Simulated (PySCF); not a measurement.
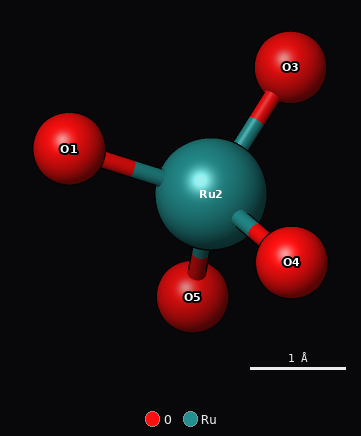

Figure 1. The input geometry (ball-and-stick view, seen at a tilt; atoms are numbered from 1 in the order of the input). Sticks mark near contacts. Bond lengths as drawn: O–Ru 1.66 Å.

RuO4: single-point calculation

RuO4, SMILES [O]=[Ru](=[O])(=[O])=[O], computed with RI-MP2/def2-QZVPP, RHF, core potentials def2-svp (PySCF 2.14.0).

The geometry was optimised with PBE0-D4/def2-TZVP.

### Input file (calc.py)
```python
from pyscf import gto, scf, mp

system = gto.Mole()
system.atom = 'mol.xyz'
system.max_memory = 1860
system.ecp = {'Ru': 'def2-svp'}
system.basis = 'def2-qzvpp'
system.verbose = 3
system.build()

mf = scf.RHF(system)
mf = mf.density_fit(auxbasis='def2-universal-jkfit')
mf.conv_tol = 1e-10
mf.kernel()
if not mf.converged:
    mf = mf.newton().run(mf.mo_coeff, mf.mo_occ)

pt = mp.MP2(mf, frozen=4).density_fit().run()
etot = pt.e_tot
print('Final energy', etot)
```

### File mol.xyz
```
5

O     -0.844061    -0.307752     1.416827
Ru    -0.002366    -0.018253     0.011892
O      1.401328    -0.910247     0.012731
O     -0.935710    -0.454601    -1.293575
O      0.369120     1.599743    -0.088306
```

Launch command:
```bash
OMP_NUM_THREADS=1 python calc.py
```

### Output
```
converged SCF energy = -393.385551114422
E(DFRMP2) = -395.481379428907  E_corr = -2.0958283144847
E(SCS-DFRMP2) = -395.34658516507  E_corr = -1.96103405064777
Final energy -395.48137942890656
```

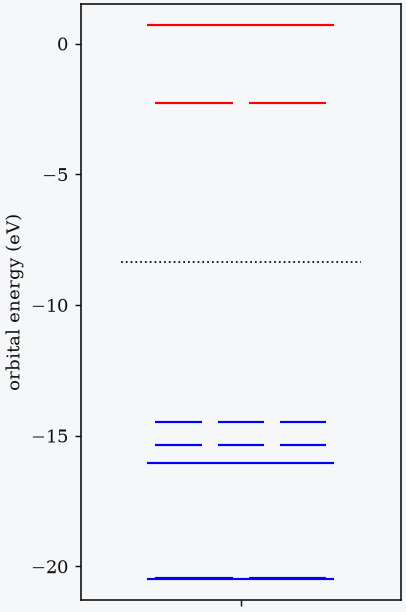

Figure 2. Orbital energies near the frontier (SCF reference); the dotted line parts filled from empty levels, and levels within 0.02 eV of each other stand side by side. Highest filled −14.47 eV, lowest empty −2.26 eV, 12.21 eV apart.

### Results in brief

| quantity | value |
| --- | --- |
| outcome | converged |
| total energy | −395.481379 hartree |
| SCF energy | −393.385551 hartree |
| correlation energy | −2.095828 hartree |
| basis functions | 316 |
| HOMO of the SCF reference | −14.47 eV |
| LUMO of the SCF reference | −2.26 eV |
| hardware | 1 thread of Intel Xeon @ 2.70GHz, 189 GiB of memory available, shared host |
| wall time | 13 s |
| peak memory | 0.81 GiB |
